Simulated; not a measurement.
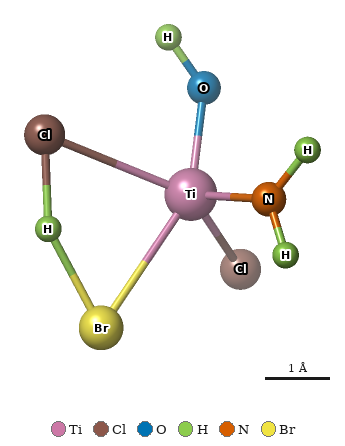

*The structure as given in the input (ball-and-stick view, seen at a tilt). Sticks mark near contacts.*

## Molecular dynamics of TiNH4BrCl2O (part 1 of 5)

TiNH4BrCl2O, computed with RKS PBE/def2-SVP.

It belongs to a series of runs on one base structure; here: dynamics from the highest image of the converged band.

Output:
```
Engine: dft, x86_64-unknown-linux-gnu
Functional definition: PBE
  parameter kappa = 0.804
  parameter beta = 0.06672455060314922
  exchange = pbe_x(kappa = kappa, mu = beta*pi^2/3)
  correlation = pbe_c(beta = beta)
1662 factors; their error is unknown
mean field evaluation 1: about -121747.7459 eV, gradient 8.8e1 eV
mean field evaluation 2: about -121369.0467 eV, gradient 4.1e2 eV
mean field evaluation 4: about -121733.4280 eV, gradient 1.3e2 eV
mean field evaluation 8: about -121762.8728 eV, gradient 2.4e-1 eV
mean field -121762.87309544 eV, -4474.7030524179 hartree, gradient 1.0e-5 eV, S^2 0.000000; 0 other end points of the search recorded, 0 dependent functions left out
the calculation of the forces begins
reference -121762.87318890 eV, -4474.7030558522 hartree; 55, 55 occupied and 92, 92 virtual orbitals, 1662 factors
md step     0: t =     0.00 fs  T =   300.0 K  F+E_penalty+E_count = -121762.87309544 eV  E_kin = 0.310224 eV  conserved = -121762.56287145 eV  (50 SCF iters)
these checks for a lower state are left out or cut short: starts, cluster_reference, orbital_swaps, neighbouring_geometries, increment
1662 factors; their error is unknown
mean field evaluation 16: about -121762.8686 eV, gradient 4.4e-5 eV
mean field -121762.86864147 eV, -4474.7028887373 hartree, gradient 2.1e-5 eV, S^2 0.000000; 0 other end points of the search recorded, 0 dependent functions left out
the calculation of the forces begins
reference -121762.86873486 eV, -4474.7028921693 hartree; 55, 55 occupied and 92, 92 virtual orbitals, 1662 factors
md step     1: t =     0.50 fs  T =   295.8 K  F+E_penalty+E_count = -121762.86864147 eV  E_kin = 0.305845 eV  conserved = -121762.56279655 eV  (35 SCF iters)
[... from here on the SCF iterations and repeated set-up lines of each step are left out, up to the last step ...]
md step     2: t =     1.00 fs  T =   284.5 K  F+E_penalty+E_count = -121762.85669199 eV  E_kin = 0.294155 eV  conserved = -121762.56253674 eV  (35 SCF iters)
md step     3: t =     1.50 fs  T =   270.0 K  F+E_penalty+E_count = -121762.84138117 eV  E_kin = 0.279171 eV  conserved = -121762.56220971 eV  (35 SCF iters)
md step     4: t =     2.00 fs  T =   257.1 K  F+E_penalty+E_count = -121762.82785913 eV  E_kin = 0.265898 eV  conserved = -121762.56196127 eV  (34 SCF iters)
md step     5: t =     2.50 fs  T =   249.6 K  F+E_penalty+E_count = -121762.82004139 eV  E_kin = 0.258146 eV  conserved = -121762.56189493 eV  (34 SCF iters)
md step     6: t =     3.00 fs  T =   248.5 K  F+E_penalty+E_count = -121762.81900901 eV  E_kin = 0.256985 eV  conserved = -121762.56202365 eV  (35 SCF iters)
md step     7: t =     3.50 fs  T =   251.9 K  F+E_penalty+E_count = -121762.82278628 eV  E_kin = 0.260512 eV  conserved = -121762.56227414 eV  (35 SCF iters)
md step     8: t =     4.00 fs  T =   256.2 K  F+E_penalty+E_count = -121762.82745159 eV  E_kin = 0.264919 eV  conserved = -121762.56253255 eV  (34 SCF iters)
md step     9: t =     4.50 fs  T =   257.4 K  F+E_penalty+E_count = -121762.82890024 eV  E_kin = 0.266203 eV  conserved = -121762.56269718 eV  (33 SCF iters)
md step    10: t =     5.00 fs  T =   253.1 K  F+E_penalty+E_count = -121762.82445650 eV  E_kin = 0.261747 eV  conserved = -121762.56270940 eV  (35 SCF iters)
md step    11: t =     5.50 fs  T =   243.0 K  F+E_penalty+E_count = -121762.81382214 eV  E_kin = 0.251257 eV  conserved = -121762.56256470 eV  (35 SCF iters)
md step    12: t =     6.00 fs  T =   229.0 K  F+E_penalty+E_count = -121762.79915540 eV  E_kin = 0.236841 eV  conserved = -121762.56231440 eV  (34 SCF iters)
md step    13: t =     6.50 fs  T =   214.9 K  F+E_penalty+E_count = -121762.78425390 eV  E_kin = 0.222196 eV  conserved = -121762.56205747 eV  (35 SCF iters)
md step    14: t =     7.00 fs  T =   204.1 K  F+E_penalty+E_count = -121762.77300321 eV  E_kin = 0.211094 eV  conserved = -121762.56190891 eV  (35 SCF iters)
md step    15: t =     7.50 fs  T =   198.9 K  F+E_penalty+E_count = -121762.76760181 eV  E_kin = 0.205652 eV  conserved = -121762.56194942 eV  (35 SCF iters)
md step    16: t =     8.00 fs  T =   198.4 K  F+E_penalty+E_count = -121762.76737438 eV  E_kin = 0.205204 eV  conserved = -121762.56217025 eV  (34 SCF iters)
md step    17: t =     8.50 fs  T =   199.7 K  F+E_penalty+E_count = -121762.76892414 eV  E_kin = 0.206454 eV  conserved = -121762.56246966 eV  (35 SCF iters)
md step    18: t =     9.00 fs  T =   198.2 K  F+E_penalty+E_count = -121762.76768723 eV  E_kin = 0.204984 eV  conserved = -121762.56270283 eV  (35 SCF iters)
md step    19: t =     9.50 fs  T =   190.9 K  F+E_penalty+E_count = -121762.76013799 eV  E_kin = 0.197381 eV  conserved = -121762.56275677 eV  (35 SCF iters)
md step    20: t =    10.00 fs  T =   176.9 K  F+E_penalty+E_count = -121762.74551084 eV  E_kin = 0.182904 eV  conserved = -121762.56260656 eV  (35 SCF iters)
md step    21: t =    10.50 fs  T =   158.5 K  F+E_penalty+E_count = -121762.72618251 eV  E_kin = 0.163858 eV  conserved = -121762.56232443 eV  (35 SCF iters)
md step    22: t =    11.00 fs  T =   139.7 K  F+E_penalty+E_count = -121762.70655324 eV  E_kin = 0.144509 eV  conserved = -121762.56204450 eV  (35 SCF iters)
md step    23: t =    11.50 fs  T =   124.8 K  F+E_penalty+E_count = -121762.69098715 eV  E_kin = 0.129093 eV  conserved = -121762.56189394 eV  (34 SCF iters)
md step    24: t =    12.00 fs  T =   116.0 K  F+E_penalty+E_count = -121762.68185702 eV  E_kin = 0.119929 eV  conserved = -121762.56192821 eV  (35 SCF iters)
md step    25: t =    12.50 fs  T =   112.7 K  F+E_penalty+E_count = -121762.67867584 eV  E_kin = 0.116567 eV  conserved = -121762.56210918 eV  (36 SCF iters)
md step    26: t =    13.00 fs  T =   112.5 K  F+E_penalty+E_count = -121762.67865264 eV  E_kin = 0.116314 eV  conserved = -121762.56233822 eV  (35 SCF iters)
md step    27: t =    13.50 fs  T =   111.9 K  F+E_penalty+E_count = -121762.67819628 eV  E_kin = 0.115682 eV  conserved = -121762.56251406 eV  (35 SCF iters)
md step    28: t =    14.00 fs  T =   108.2 K  F+E_penalty+E_count = -121762.67450152 eV  E_kin = 0.111926 eV  conserved = -121762.56257522 eV  (24 SCF iters)
md step    29: t =    14.50 fs  T =   100.6 K  F+E_penalty+E_count = -121762.66655082 eV  E_kin = 0.104040 eV  conserved = -121762.56251100 eV  (35 SCF iters)
md step    30: t =    15.00 fs  T =    89.9 K  F+E_penalty+E_count = -121762.65532172 eV  E_kin = 0.092970 eV  conserved = -121762.56235132 eV  (35 SCF iters)
md step    31: t =    15.50 fs  T =    78.5 K  F+E_penalty+E_count = -121762.64332437 eV  E_kin = 0.081172 eV  conserved = -121762.56215254 eV  (36 SCF iters)
md step    32: t =    16.00 fs  T =    69.4 K  F+E_penalty+E_count = -121762.63369777 eV  E_kin = 0.071714 eV  conserved = -121762.56198360 eV  (35 SCF iters)
md step    33: t =    16.50 fs  T =    65.0 K  F+E_penalty+E_count = -121762.62909794 eV  E_kin = 0.067187 eV  conserved = -121762.56191104 eV  (36 SCF iters)
md step    34: t =    17.00 fs  T =    66.4 K  F+E_penalty+E_count = -121762.63064727 eV  E_kin = 0.068672 eV  conserved = -121762.56197536 eV  (36 SCF iters)
md step    35: t =    17.50 fs  T =    72.7 K  F+E_penalty+E_count = -121762.63732230 eV  E_kin = 0.075158 eV  conserved = -121762.56216445 eV  (36 SCF iters)
md step    36: t =    18.00 fs  T =    81.0 K  F+E_penalty+E_count = -121762.64616877 eV  E_kin = 0.083762 eV  conserved = -121762.56240676 eV  (37 SCF iters)
md step    37: t =    18.50 fs  T =    87.9 K  F+E_penalty+E_count = -121762.65343922 eV  E_kin = 0.090845 eV  conserved = -121762.56259431 eV  (35 SCF iters)
md step    38: t =    19.00 fs  T =    90.5 K  F+E_penalty+E_count = -121762.65625140 eV  E_kin = 0.093615 eV  conserved = -121762.56263676 eV  (36 SCF iters)
md step    39: t =    19.50 fs  T =    88.4 K  F+E_penalty+E_count = -121762.65396144 eV  E_kin = 0.091450 eV  conserved = -121762.56251149 eV  (35 SCF iters)
md step    40: t =    20.00 fs  T =    83.4 K  F+E_penalty+E_count = -121762.64849568 eV  E_kin = 0.086214 eV  conserved = -121762.56228142 eV  (36 SCF iters)
md step    41: t =    20.50 fs  T =    78.6 K  F+E_penalty+E_count = -121762.64337558 eV  E_kin = 0.081309 eV  conserved = -121762.56206668 eV  (35 SCF iters)
md step    42: t =    21.00 fs  T =    77.3 K  F+E_penalty+E_count = -121762.64188576 eV  E_kin = 0.079908 eV  conserved = -121762.56197794 eV  (25 SCF iters)
md step    43: t =    21.50 fs  T =    80.6 K  F+E_penalty+E_count = -121762.64539442 eV  E_kin = 0.083343 eV  conserved = -121762.56205164 eV  (35 SCF iters)
md step    44: t =    22.00 fs  T =    87.6 K  F+E_penalty+E_count = -121762.65279158 eV  E_kin = 0.090558 eV  conserved = -121762.56223319 eV  (36 SCF iters)
md step    45: t =    22.50 fs  T =    95.6 K  F+E_penalty+E_count = -121762.66129208 eV  E_kin = 0.098871 eV  conserved = -121762.56242144 eV  (35 SCF iters)
md step    46: t =    23.00 fs  T =   102.0 K  F+E_penalty+E_count = -121762.66797181 eV  E_kin = 0.105441 eV  conserved = -121762.56253084 eV  (35 SCF iters)
md step    47: t =    23.50 fs  T =   105.0 K  F+E_penalty+E_count = -121762.67109604 eV  E_kin = 0.108567 eV  conserved = -121762.56252902 eV  (36 SCF iters)
md step    48: t =    24.00 fs  T =   104.7 K  F+E_penalty+E_count = -121762.67065894 eV  E_kin = 0.108226 eV  conserved = -121762.56243288 eV  (35 SCF iters)
md step    49: t =    24.50 fs  T =   102.4 K  F+E_penalty+E_count = -121762.66815698 eV  E_kin = 0.105873 eV  conserved = -121762.56228363 eV  (35 SCF iters)
md step    50: t =    25.00 fs  T =   100.4 K  F+E_penalty+E_count = -121762.66595148 eV  E_kin = 0.103825 eV  conserved = -121762.56212618 eV  (35 SCF iters)
md step    51: t =    25.50 fs  T =   101.1 K  F+E_penalty+E_count = -121762.66652480 eV  E_kin = 0.104518 eV  conserved = -121762.56200723 eV  (35 SCF iters)
md step    52: t =    26.00 fs  T =   106.1 K  F+E_penalty+E_count = -121762.67171281 eV  E_kin = 0.109738 eV  conserved = -121762.56197458 eV  (36 SCF iters)
md step    53: t =    26.50 fs  T =   115.9 K  F+E_penalty+E_count = -121762.68196218 eV  E_kin = 0.119901 eV  conserved = -121762.56206078 eV  (36 SCF iters)
md step    54: t =    27.00 fs  T =   129.2 K  F+E_penalty+E_count = -121762.69587327 eV  E_kin = 0.133620 eV  conserved = -121762.56225313 eV  (35 SCF iters)
md step    55: t =    27.50 fs  T =   143.1 K  F+E_penalty+E_count = -121762.71045751 eV  E_kin = 0.147979 eV  conserved = -121762.56247853 eV  (36 SCF iters)
md step    56: t =    28.00 fs  T =   154.4 K  F+E_penalty+E_count = -121762.72229551 eV  E_kin = 0.159667 eV  conserved = -121762.56262872 eV  (35 SCF iters)
md step    57: t =    28.50 fs  T =   161.1 K  F+E_penalty+E_count = -121762.72918364 eV  E_kin = 0.166563 eV  conserved = -121762.56262083 eV  (23 SCF iters)
md step    58: t =    29.00 fs  T =   163.3 K  F+E_penalty+E_count = -121762.73136247 eV  E_kin = 0.168908 eV  conserved = -121762.56245425 eV  (33 SCF iters)
md step    59: t =    29.50 fs  T =   163.7 K  F+E_penalty+E_count = -121762.73148559 eV  E_kin = 0.169262 eV  conserved = -121762.56222336 eV  (34 SCF iters)
md step    60: t =    30.00 fs  T =   165.5 K  F+E_penalty+E_count = -121762.73316825 eV  E_kin = 0.171102 eV  conserved = -121762.56206577 eV  (35 SCF iters)
md step    61: t =    30.50 fs  T =   171.0 K  F+E_penalty+E_count = -121762.73890914 eV  E_kin = 0.176837 eV  conserved = -121762.56207255 eV  (35 SCF iters)
md step    62: t =    31.00 fs  T =   180.3 K  F+E_penalty+E_count = -121762.74871155 eV  E_kin = 0.186482 eV  conserved = -121762.56222949 eV  (35 SCF iters)
md step    63: t =    31.50 fs  T =   191.3 K  F+E_penalty+E_count = -121762.76027075 eV  E_kin = 0.197834 eV  conserved = -121762.56243664 eV  (35 SCF iters)
md step    64: t =    32.00 fs  T =   201.0 K  F+E_penalty+E_count = -121762.77043855 eV  E_kin = 0.207851 eV  conserved = -121762.56258778 eV  (35 SCF iters)
md step    65: t =    32.50 fs  T =   207.1 K  F+E_penalty+E_count = -121762.77683202 eV  E_kin = 0.214199 eV  conserved = -121762.56263286 eV  (34 SCF iters)
md step    66: t =    33.00 fs  T =   208.9 K  F+E_penalty+E_count = -121762.77863795 eV  E_kin = 0.216052 eV  conserved = -121762.56258555 eV  (35 SCF iters)
md step    67: t =    33.50 fs  T =   206.9 K  F+E_penalty+E_count = -121762.77646993 eV  E_kin = 0.213982 eV  conserved = -121762.56248760 eV  (34 SCF iters)
md step    68: t =    34.00 fs  T =   202.5 K  F+E_penalty+E_count = -121762.77176580 eV  E_kin = 0.209391 eV  conserved = -121762.56237433 eV  (34 SCF iters)
md step    69: t =    34.50 fs  T =   197.2 K  F+E_penalty+E_count = -121762.76623508 eV  E_kin = 0.203968 eV  conserved = -121762.56226664 eV  (34 SCF iters)
md step    70: t =    35.00 fs  T =   192.7 K  F+E_penalty+E_count = -121762.76149800 eV  E_kin = 0.199313 eV  conserved = -121762.56218476 eV  (33 SCF iters)
md step    71: t =    35.50 fs  T =   190.1 K  F+E_penalty+E_count = -121762.75875211 eV  E_kin = 0.196596 eV  conserved = -121762.56215607 eV  (24 SCF iters)
md step    72: t =    36.00 fs  T =   189.7 K  F+E_penalty+E_count = -121762.75835754 eV  E_kin = 0.196153 eV  conserved = -121762.56220432 eV  (34 SCF iters)
md step    73: t =    36.50 fs  T =   190.7 K  F+E_penalty+E_count = -121762.75951618 eV  E_kin = 0.197193 eV  conserved = -121762.56232328 eV  (35 SCF iters)
md step    74: t =    37.00 fs  T =   191.4 K  F+E_penalty+E_count = -121762.76040993 eV  E_kin = 0.197947 eV  conserved = -121762.56246272 eV  (35 SCF iters)
md step    75: t =    37.50 fs  T =   190.0 K  F+E_penalty+E_count = -121762.75898080 eV  E_kin = 0.196435 eV  conserved = -121762.56254567 eV  (35 SCF iters)
md step    76: t =    38.00 fs  T =   185.3 K  F+E_penalty+E_count = -121762.75408416 eV  E_kin = 0.191572 eV  conserved = -121762.56251191 eV  (36 SCF iters)
md step    77: t =    38.50 fs  T =   177.9 K  F+E_penalty+E_count = -121762.74636546 eV  E_kin = 0.184004 eV  conserved = -121762.56236190 eV  (35 SCF iters)
md step    78: t =    39.00 fs  T =   170.2 K  F+E_penalty+E_count = -121762.73821687 eV  E_kin = 0.176048 eV  conserved = -121762.56216843 eV  (34 SCF iters)
md step    79: t =    39.50 fs  T =   165.0 K  F+E_penalty+E_count = -121762.73266394 eV  E_kin = 0.170627 eV  conserved = -121762.56203691 eV  (35 SCF iters)
md step    80: t =    40.00 fs  T =   164.1 K  F+E_penalty+E_count = -121762.73177699 eV  E_kin = 0.169740 eV  conserved = -121762.56203747 eV  (35 SCF iters)
md step    81: t =    40.50 fs  T =   167.7 K  F+E_penalty+E_count = -121762.73561801 eV  E_kin = 0.173459 eV  conserved = -121762.56215942 eV  (35 SCF iters)
md step    82: t =    41.00 fs  T =   174.1 K  F+E_penalty+E_count = -121762.74237391 eV  E_kin = 0.180044 eV  conserved = -121762.56233008 eV  (35 SCF iters)
md step    83: t =    41.50 fs  T =   180.8 K  F+E_penalty+E_count = -121762.74941868 eV  E_kin = 0.186945 eV  conserved = -121762.56247355 eV  (35 SCF iters)
md step    84: t =    42.00 fs  T =   185.6 K  F+E_penalty+E_count = -121762.75446497 eV  E_kin = 0.191913 eV  conserved = -121762.56255236 eV  (35 SCF iters)
md step    85: t =    42.50 fs  T =   187.2 K  F+E_penalty+E_count = -121762.75618367 eV  E_kin = 0.193619 eV  conserved = -121762.56256451 eV  (24 SCF iters)
md step    86: t =    43.00 fs  T =   185.4 K  F+E_penalty+E_count = -121762.75428768 eV  E_kin = 0.191768 eV  conserved = -121762.56251982 eV  (33 SCF iters)
md step    87: t =    43.50 fs  T =   180.8 K  F+E_penalty+E_count = -121762.74940299 eV  E_kin = 0.186975 eV  conserved = -121762.56242759 eV  (35 SCF iters)
md step    88: t =    44.00 fs  T =   174.7 K  F+E_penalty+E_count = -121762.74290939 eV  E_kin = 0.180605 eV  conserved = -121762.56230425 eV  (34 SCF iters)
md step    89: t =    44.50 fs  T =   168.7 K  F+E_penalty+E_count = -121762.73665033 eV  E_kin = 0.174463 eV  conserved = -121762.56218697 eV  (34 SCF iters)
md step    90: t =    45.00 fs  T =   164.6 K  F+E_penalty+E_count = -121762.73234302 eV  E_kin = 0.170214 eV  conserved = -121762.56212894 eV  (36 SCF iters)
md step    91: t =    45.50 fs  T =   163.0 K  F+E_penalty+E_count = -121762.73076410 eV  E_kin = 0.168588 eV  conserved = -121762.56217566 eV  (35 SCF iters)
md step    92: t =    46.00 fs  T =   163.2 K  F+E_penalty+E_count = -121762.73109320 eV  E_kin = 0.168764 eV  conserved = -121762.56232968 eV  (35 SCF iters)
md step    93: t =    46.50 fs  T =   162.8 K  F+E_penalty+E_count = -121762.73091856 eV  E_kin = 0.168385 eV  conserved = -121762.56253353 eV  (36 SCF iters)
md step    94: t =    47.00 fs  T =   159.0 K  F+E_penalty+E_count = -121762.72714453 eV  E_kin = 0.164458 eV  conserved = -121762.56268661 eV  (36 SCF iters)
md step    95: t =    47.50 fs  T =   149.7 K  F+E_penalty+E_count = -121762.71752904 eV  E_kin = 0.154835 eV  conserved = -121762.56269396 eV  (36 SCF iters)
md step    96: t =    48.00 fs  T =   135.0 K  F+E_penalty+E_count = -121762.70210123 eV  E_kin = 0.139576 eV  conserved = -121762.56252522 eV  (36 SCF iters)
md step    97: t =    48.50 fs  T =   117.3 K  F+E_penalty+E_count = -121762.68357742 eV  E_kin = 0.121331 eV  conserved = -121762.56224685 eV  (36 SCF iters)
md step    98: t =    49.00 fs  T =   100.9 K  F+E_penalty+E_count = -121762.66631521 eV  E_kin = 0.104320 eV  conserved = -121762.56199544 eV  (36 SCF iters)
md step    99: t =    49.50 fs  T =    89.3 K  F+E_penalty+E_count = -121762.65423420 eV  E_kin = 0.092339 eV  conserved = -121762.56189486 eV  (24 SCF iters)
md step   100: t =    50.00 fs  T =    84.1 K  F+E_penalty+E_count = -121762.64892934 eV  E_kin = 0.086949 eV  conserved = -121762.56197996 eV  (37 SCF iters)
md step   101: t =    50.50 fs  T =    84.1 K  F+E_penalty+E_count = -121762.64912188 eV  E_kin = 0.086938 eV  conserved = -121762.56218427 eV  (37 SCF iters)
md step   102: t =    51.00 fs  T =    86.3 K  F+E_penalty+E_count = -121762.65162310 eV  E_kin = 0.089224 eV  conserved = -121762.56239898 eV  (38 SCF iters)
md step   103: t =    51.50 fs  T =    87.5 K  F+E_penalty+E_count = -121762.65299370 eV  E_kin = 0.090457 eV  conserved = -121762.56253647 eV  (38 SCF iters)
md step   104: t =    52.00 fs  T =    85.5 K  F+E_penalty+E_count = -121762.65094438 eV  E_kin = 0.088388 eV  conserved = -121762.56255667 eV  (37 SCF iters)
md step   105: t =    52.50 fs  T =    79.8 K  F+E_penalty+E_count = -121762.64502570 eV  E_kin = 0.082563 eV  conserved = -121762.56246313 eV  (38 SCF iters)
md step   106: t =    53.00 fs  T =    71.9 K  F+E_penalty+E_count = -121762.63661850 eV  E_kin = 0.074329 eV  conserved = -121762.56228959 eV  (37 SCF iters)
md step   107: t =    53.50 fs  T =    64.1 K  F+E_penalty+E_count = -121762.62839173 eV  E_kin = 0.066297 eV  conserved = -121762.56209515 eV  (37 SCF iters)
md step   108: t =    54.00 fs  T =    59.4 K  F+E_penalty+E_count = -121762.62336407 eV  E_kin = 0.061414 eV  conserved = -121762.56195016 eV  (37 SCF iters)
md step   109: t =    54.50 fs  T =    59.8 K  F+E_penalty+E_count = -121762.62378083 eV  E_kin = 0.061863 eV  conserved = -121762.56191753 eV  (37 SCF iters)
md step   110: t =    55.00 fs  T =    65.9 K  F+E_penalty+E_count = -121762.63013081 eV  E_kin = 0.068106 eV  conserved = -121762.56202485 eV  (37 SCF iters)
md step   111: t =    55.50 fs  T =    75.9 K  F+E_penalty+E_count = -121762.64072161 eV  E_kin = 0.078475 eV  conserved = -121762.56224633 eV  (37 SCF iters)
md step   112: t =    56.00 fs  T =    86.7 K  F+E_penalty+E_count = -121762.65210795 eV  E_kin = 0.089607 eV  conserved = -121762.56250110 eV  (24 SCF iters)
md step   113: t =    56.50 fs  T =    94.5 K  F+E_penalty+E_count = -121762.66036454 eV  E_kin = 0.097685 eV  conserved = -121762.56267954 eV  (37 SCF iters)
md step   114: t =    57.00 fs  T =    96.8 K  F+E_penalty+E_count = -121762.66278106 eV  E_kin = 0.100090 eV  conserved = -121762.56269074 eV  (37 SCF iters)
md step   115: t =    57.50 fs  T =    93.5 K  F+E_penalty+E_count = -121762.65923963 eV  E_kin = 0.096726 eV  conserved = -121762.56251390 eV  (37 SCF iters)
md step   116: t =    58.00 fs  T =    87.3 K  F+E_penalty+E_count = -121762.65249189 eV  E_kin = 0.090265 eV  conserved = -121762.56222695 eV  (37 SCF iters)
md step   117: t =    58.50 fs  T =    82.2 K  F+E_penalty+E_count = -121762.64695153 eV  E_kin = 0.084976 eV  conserved = -121762.56197566 eV  (36 SCF iters)
md step   118: t =    59.00 fs  T =    81.8 K  F+E_penalty+E_count = -121762.64647494 eV  E_kin = 0.084583 eV  conserved = -121762.56189183 eV  (35 SCF iters)
md step   119: t =    59.50 fs  T =    87.4 K  F+E_penalty+E_count = -121762.65237114 eV  E_kin = 0.090361 eV  conserved = -121762.56201041 eV  (36 SCF iters)
md step   120: t =    60.00 fs  T =    97.3 K  F+E_penalty+E_count = -121762.66285602 eV  E_kin = 0.100601 eV  conserved = -121762.56225459 eV  (36 SCF iters)
```

The PBE/def2-SVP dynamics run behind this (10 atoms in its input) took 4.3 min of wall time on 4 threads of Intel Xeon 6975P-C (Granite Rapids), with a peak memory of 0.27 GiB. The command was `dft run input.yaml --threads 4 --pin off --max-ram 5120MiB --backend cpu --events-out ev --progress --plain --runs-dir out`. The host was shared, so the time is rough. The program was a development build.
